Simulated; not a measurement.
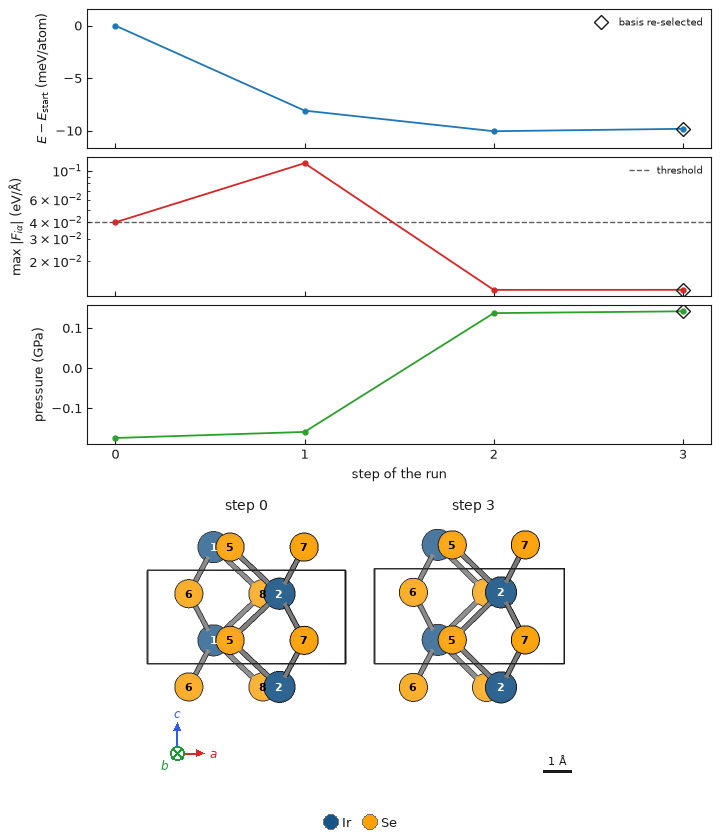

First and last geometry of a relaxation of a crystal of IrSe₃ (built on the Ni3Sn (D0_19)_194 type) (coarse preliminary run), with the history of the run. A ball-and-stick model of the cell of the calculation, seen along the b axis.

Case: Ni3Sn (D0_19) type (P6_3/mmc, No. 194).

Theory: DFT PBE, scalar-relativistic, plane waves, PAW.

Input file:
```yaml
crystal:
  lattice:
    - [8.3471989619, 0.0, 0.0]
    - [-4.173599481, 7.2288863515, 0.0]
    - [0.0, 0.0, 3.4037556191]
  atoms:
    - { symbol: Ir, position: [0.3333333333, 0.6666666667, 0.25] }
    - { symbol: Ir, position: [0.6666666667, 0.3333333333, 0.75] }
    - { symbol: Se, position: [0.7914007482, 0.5828014963, 0.25] }
    - { symbol: Se, position: [0.2085992518, 0.7914007482, 0.75] }
    - { symbol: Se, position: [0.4171985037, 0.2085992518, 0.25] }
    - { symbol: Se, position: [0.2085992518, 0.4171985037, 0.75] }
    - { symbol: Se, position: [0.7914007482, 0.2085992518, 0.25] }
    - { symbol: Se, position: [0.5828014963, 0.7914007482, 0.75] }
basis:
  ecutwfc: 420
kpoints:
  mp_grid: { grid: [3, 3, 6] }
hamiltonian:
  xc: pbe
scf:
  occupations: { method: gaussian, width: 0.1 }
  lower_state_search: "off"
output:
  forces: true
  stress: true
  eigenvalues: true
relax:
  adjacent_minimum: "off"
  f_tol: 0.04
  max_steps: 70
  cell: { stress_tol: 0.4 }
```

Run as
```bash
dft run input.yaml --threads 1 --pin off --max-ram 2560MiB --backend cpu --events-out ev --progress --plain --runs-dir out
```

Q: Did the run converge, and what did it change?

A: It converged. The energy falls by 9.8 meV per atom in 2 accepted moves (3 points after the start). Largest force component: 0.04 eV/Å at the start, 0.012 eV/Å at the end. The pressure goes from −0.17 to 0.14 GPa. The SCF was repeated once at an unchanged geometry on a basis and grid sized afresh for the cell, which shifted the energy by 0.2 meV per atom at most. The largest moves relative to the cell, 0.052 Å, are those of Se3, Se4, Se5, Se6, Se7 and Se8. Se6 goes along [−1 −2 0]. Ir stays in place. The volume changes by −6.3 %, with a = b 8.347 → 8.000 Å (−4.2 %), c 3.404 → 3.471 Å (+2.0 %). Near-neighbour distances that change, for instance: Ir1–Se4 2.480 → 2.486 Å. The space group stays P6_3/mmc (No. 194).

The PBE cell relaxation behind this (8 atoms in its input) took 25 s of wall time on one thread of Intel Xeon 6975P-C (Granite Rapids), with a peak memory of 0.6 GiB. The host was shared, and the program was a development build.
